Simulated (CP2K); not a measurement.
# Chlorooxirane: bond lengths and angles

Chlorooxirane (C₂H₃ClO), its geometry optimised with PBE in CP2K. Hydrogen atoms carry no label.

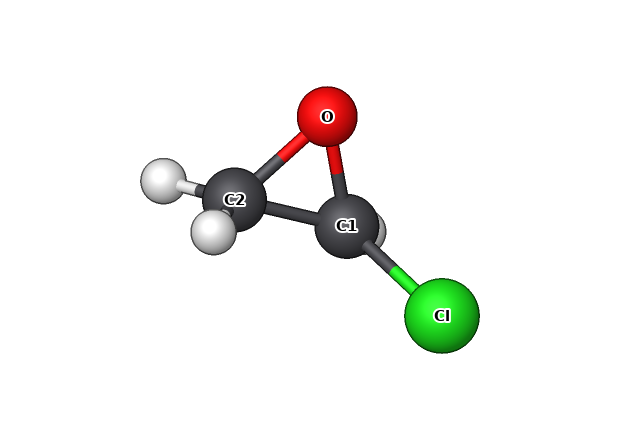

The atoms other than hydrogen don't lie in one plane. Among the bonds without hydrogen the shortest is a C–O bond with 1.413 Å, the longest a Cl–C bond with 1.778 Å.

| bond | length (Å) |
| --- | --- |
| Cl–C1 | 1.778 |
| C1–C2 | 1.467 |
| C1–O | 1.413 |
| C2–O | 1.467 |

```
   angle  degrees
Cl–C1–C2    120.2
 Cl–C1–O    117.1
 C2–C1–O     61.2
 C1–C2–O     57.6
 C1–O–C2     61.2
```

Measured cost: 67 s on 2 threads of Arm Neoverse V2, shared host (CP2K, relaxation, PBE, C2H3ClO, 7 atoms, basis TZV2P-MOLOPT).
